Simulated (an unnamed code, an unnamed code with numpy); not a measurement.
# Si: Seebeck coefficient, 300 K against p-type doping, fitted and tested on a withheld row

System: Si, 2 Si in the cell, space group Fd-3m. Cell as run: a = 3.850, b = 3.850, c = 3.850 Å, angles 60.0, 60.0, 60.0°, 2 atoms. From the study “Si: band edges, effective masses and transport”.

Method: DFT r2SCAN, scalar-relativistic, plane waves, PAW; PAW set soft_1 (unnamed code). Settings shared by all rows: cutoff 500 eV. At 300 K and 1e18 cm⁻³ the holes give a Lorenz number of 2.15e-8 V²/K², against 1.86e-8 for one parabolic band: non-parabolic or further bands raise it, and so does an edge that the interpolation resolves poorly, so the value is rough. Semilocal functionals usually give gaps that are too small, and light masses that are too light along with them. Without spin–orbit coupling the valence top is threefold; the coupling would split off one band and change the heavy-hole masses.

Boltzmann transport in rigid bands with a constant relaxation time, without phonon drag. Mean of the diagonal.

Computed values, one withheld:

```tsv
p-type doping (cm⁻³)	Seebeck coefficient, 300 K (μV/K)
1.000e17	715.1
1.000e18	?
3.000e18	423.5
1.000e19	323.1
3.000e19	236.8
1.000e20	149.1
3.000e20	73.6
1.000e21	32.5
```

**Question.** What Seebeck coefficient, 300 K should the row at p-type doping = 1.000e18 cm⁻³ hold? Fit a suitable law to the other rows.

**Law.** For a non-degenerate semiconductor the Seebeck coefficient moves by (k/e) ln 10 = 198 μV/K for each decade of carriers, a straight line in log10 n. Only rows with |S| over 200 μV/K (a picked bound, near the onset of degeneracy) and past any maximum of |S| are used. In symbols, S = c0 + c1 log10 n, with Seebeck coefficient, 300 K in μV/K.

**Fit.** Least squares on 4 rows: the means are 18.4885 for log10 n and 424.625 for the value; the sums about the means are Sxx = 3.45453 and Sxy = -669.954. So c1 = Sxy/Sxx = -193.935 and c0 = 424.625 − c1 × 18.4885 = 4010.19.

```tsv
p-type doping (cm⁻³)	log10 n	computed	fit	computed − fit
1.000e17	17	715.1	713.30	1.80
3.000e18	18.477	423.5	426.85	-3.35
1.000e19	19	323.1	325.43	-2.33
3.000e19	19.477	236.8	232.92	3.88
```

The slope is -194 μV/K a decade, 98 % of the non-degenerate 198.

**Prediction.** At p-type doping = 1.000e18 cm⁻³, log10 n = 18, so the law predicts 519.36 μV/K. The computed value is 517.1 μV/K, 2.26 below the prediction (0.4 % of it). The row lies between fitted rows, so this is an interpolation. The miss is smaller than the rms residual of the fit, 2.96.

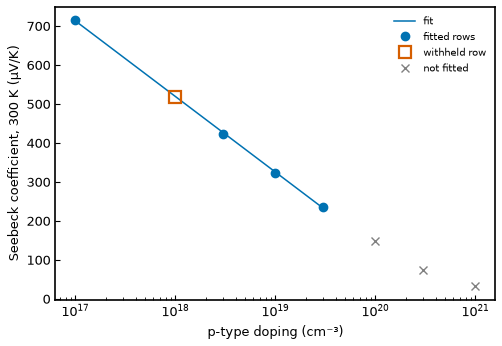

The rows, the fitted law and the withheld row.

Wall times in the study that this comes from, which may hold more runs than are used here (unnamed code, r2SCAN, Si, 2 atoms, cutoff 500 eV), all on 4 threads of Intel Xeon at 2.50GHz (Skylake/Cascade Lake), shared host:

| run | k-mesh | dense mesh | runs | wall time |
| --- | --- | --- | --- | --- |
| SCF | 6×6×6 | – | 1 | 1.7 s |
| cell relaxation | 8×8×8 | – | 2 | 3.8 to 6.3 s each |
| SCF, dense-mesh levels and bands, from a saved state | 8×8×8 | 18×18×18 | 1 | 5.2 s |
| SCF and states at listed k-points, from a saved state | 8×8×8 | – | 3 | 2.1 to 3 s each |

Each time is that of one step. Some steps read the files of earlier runs, which need not all be listed here.

[Launcher and loader lines and one remark on files are left out of these logs.]

[Logs are printed without paths, hosts, clocks, repeated set-up lines and the standing remarks that a program may print on its own settings, such as how far it seeks lower states.]

[Hosts, paths, dates, database ids (printed as entryN), source tags and the programs' standing remarks are cut or masked in the printed files.]
